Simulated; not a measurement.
**Ca3Si2N: from a guess to a relaxed structure**

Aim: relax a trial structure of Ca3Si2N and see where it ends.

Method: DFT PBE, scalar-relativistic, plane waves, PAW.

### Step 1. The system as given

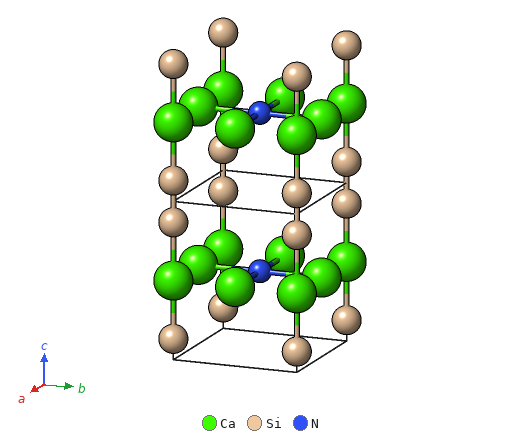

The starting structure, seen slightly off an axis (calcium green, silicon light orange, nitrogen blue). 1×1×2 cells are drawn. Atoms on the faces are drawn again on the opposite ones.

Coordinates:

```
CELL_PARAMETERS angstrom
4.49380 0.00000 0.00000
0.00000 4.49380 0.00000
0.00000 0.00000 5.52453
ATOMIC_POSITIONS crystal
Ca 0.00000 0.50000 0.50000
Ca 0.50000 0.00000 0.50000
Ca 0.00000 0.00000 0.50000
Si 0.00000 0.00000 0.86808
Si 0.00000 0.00000 0.13192
N 0.50000 0.50000 0.50000
```

A structure generator made this guess: random cell by space group and Wyckoff sites (P4/mmm, No. 123). The dimensions are guesses.

### Step 2. Probe: one point on a coarse mesh

Input file input.yaml:

```yaml
crystal:
  lattice:
    - [4.49380145, 0.0, 0.0]
    - [0.0, 4.49380145, 0.0]
    - [0.0, 0.0, 5.52452552]
  atoms:
    - { symbol: Ca, position: [0.0, 0.5, 0.5] }
    - { symbol: Ca, position: [0.5, 0.0, 0.5] }
    - { symbol: Ca, position: [0.0, 0.0, 0.5] }
    - { symbol: Si, position: [0.0, 0.0, 0.8680804] }
    - { symbol: Si, position: [0.0, 0.0, 0.1319196] }
    - { symbol: "N", position: [0.5, 0.5, 0.5] }
basis:
  ecutwfc: 420
kpoints:
  mp_grid: { grid: [4, 4, 4] }
hamiltonian:
  xc: pbe
scf:
  occupations: { method: gaussian, width: 0.1 }
  lower_state_search: "off"
output:
  forces: true
  stress: true
  eigenvalues: true
```

Launch:

```
$ dft run input.yaml --threads 1 --pin off --max-ram 2560MiB --backend cpu --events-out ev --progress --plain --runs-dir out
```

Standard output, shortened:

```text
[...]
SCF converged after 7 iterations
Free energy (F): -7080.935582 eV
[...]
E sigma→0 (E₀):  -7080.930093 eV
Entropy (-TS):   -0.010979 eV (-1.830 meV/atom)
Fermi energy:    7.862310 eV
[...]
--- Forces (eV/Å), atoms counted from 1 ---
  atom   1  Ca     0.00000000    -0.00000000     0.00000000
  atom   2  Ca     0.00000000     0.00000000     0.00000000
  atom   3  Ca    -0.00000000     0.00000000     0.00000000
  atom   4  Si     0.00000000     0.00000000   -39.80048587
  atom   5  Si     0.00000000     0.00000000    39.80048587
  atom   6  N      0.00000000     0.00000000     0.00000000
[...]
--- Stress (GPa, compression-positive) ---
       24.519294       0.000000       0.000000
        0.000000      24.519294       0.000000
        0.000000       0.000000     146.138815
  P = ⅓ Tr σ = 65.0591 GPa (650.591 kbar)
--- Band table (eV; the first three rows and the last of 18) ---
  k-point 0: bands = ["-33.6880", "-32.1326", "-31.4810", "-16.8288", "-16.8288", "-15.1663", "-13.0695", "-13.0207", "-13.0207", "-12.8878", "-11.0534", "-11.0534", "-4.6658", "-2.5389", "5.2541", "5.7715", "5.7715", "5.9639", "5.9639", "6.1644", "6.3973", "7.4588", "7.4588", "7.6220", [...]
[...]
```

Wall time 9.4 s (1 thread of Intel Xeon at 2.50GHz (Skylake/Cascade Lake), shared host); peak memory 0.38 GiB.

The probe gives pressure 65.1 GPa, largest force 39.80 eV/Å, gap on this mesh none (metal). A guess like this is first relaxed loosely on the coarse mesh.

### Step 3. Spin check on a coarse mesh

input.yaml, as its differences from that of step 2:

```diff
@@ -11,3 +11,3 @@
     - { symbol: Si, position: [0.0, 0.0, 0.1319196] }
-    - { symbol: "N", position: [0.5, 0.5, 0.5] }
+    - { symbol: "N", position: [0.5, 0.5, 0.5], spin: 1.0 }
 basis:
@@ -25 +25,4 @@
   eigenvalues: true
+  populations: true
+magnetization:
+  spin_polarized: true
```

Launch:

```
$ dft run input.yaml --threads 1 --pin off --max-ram 2560MiB --backend cpu --events-out ev --progress --plain --runs-dir out
```

Standard output, shortened:

```text
[...]
SCF converged after 19 iterations
Magnetization: -0.0000 μB (21.5000 up, 21.5000 down)
Absolute magnetization: 0.0000 μB (∫|ρ↑−ρ↓|, with the PAW one-centre terms)
Spin contamination: 0.0000 ħ² per cell (⟨S²⟩ above its minimum at these occupations)
[...]
        0.000000       0.000000     146.138562
  P = ⅓ Tr σ = 65.0585 GPa (650.585 kbar)
--- Band table (eV; the first three rows and the last of 36) ---
[...]
--- Löwdin populations: 6 sites ---
  site symbol       q [e]    m [muB]
     0     Ca      8.1873     0.0000
     1     Ca      8.1873     0.0000
     2     Ca      8.0242     0.0000
     3     Si      4.6680    -0.0000
     4     Si      4.6680    -0.0000
     5      N      6.5022    -0.0000
  spilling = 0.064258 (of n_electrons = 43.000000)
```

It took 34 s on 1 thread of Intel Xeon at 2.50GHz (Skylake/Cascade Lake), shared host; peak memory 0.44 GiB.

Site by site:

| atom | Löwdin electrons |
| --- | --- |
| Ca1 | 8.19 |
| Ca2 | 8.19 |
| Ca3 | 8.02 |
| Si4 | 4.67 |
| Si5 | 4.67 |
| N6 | 6.50 |

The Löwdin counts miss 2.76 of the 43 electrons, which the atomic orbitals do not span, so they are no charges.

The same cell is solved with trial moments on N. The largest site moment that stays is 0.00 μB and the cell's total 0.00 μB. The workflow keeps spin only above 0.25 μB on a site, so the next run goes without spin.

[end of part 1 of 3]
